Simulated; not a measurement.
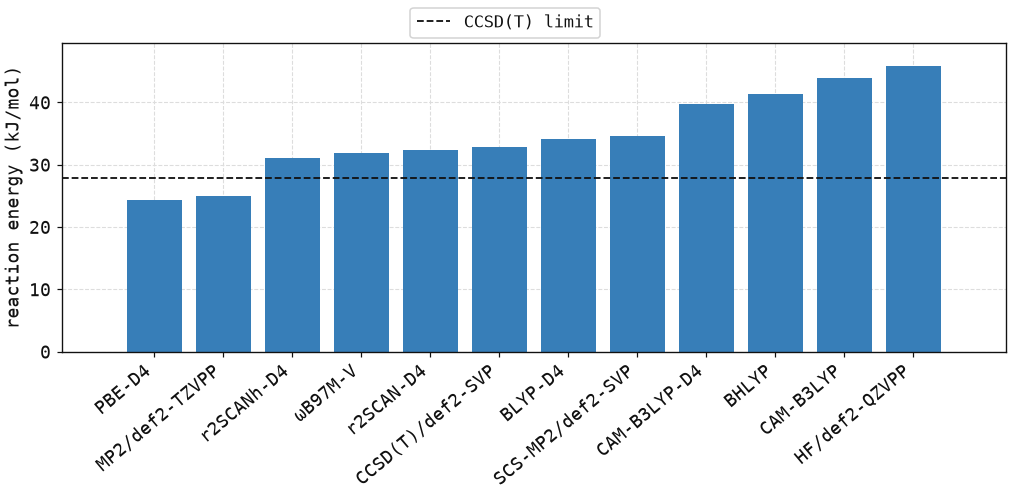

Electronic reaction energy of CH₇FGeSi (C[SiH](F)[GeH3]) + HCl (Cl) → CH₇ClGeSi (C[SiH](Cl)[GeH3]) + HF (F) (SMILES in brackets) at several levels (functionals in def2-TZVPP unless a basis is named), isolated molecules at PBE0-D4 triple-zeta geometries, minima by their frequencies, no zero-point or thermal terms. The line is frozen-core CCSD(T) at the basis limit (MP2 extrapolated from triple and quadruple zeta, plus CCSD(T) less MP2 in a smaller set). No dispersion term is added to BHLYP and CAM-B3LYP. The distance of MP2/def2-TZVPP, CCSD(T)/def2-SVP and SCS-MP2/def2-SVP to the limit includes basis error. The limit lies 4.1 kJ/mol from CCSD(T)/def2-TZVPP, so the line itself is uncertain by a part of that.

What do zero-point energy and temperature add?

Zero-point change 4.3 kJ/mol; at 298.15 K and 1 bar the CCSD(T) limit plus thermal terms gives an enthalpy of reaction of 32.9 and a free energy of 33.6 kJ/mol (harmonic PBE0-D4 modes, ideal gas).

What range do the values span, the line included?

From 24.3 kJ/mol (PBE-D4) to 45.8 kJ/mol (HF/def2-QZVPP).

Known limits of this run: no scalar relativity up to krypton; outer-core shells are correlated without core-valence functions, which makes the correlated values less sure.
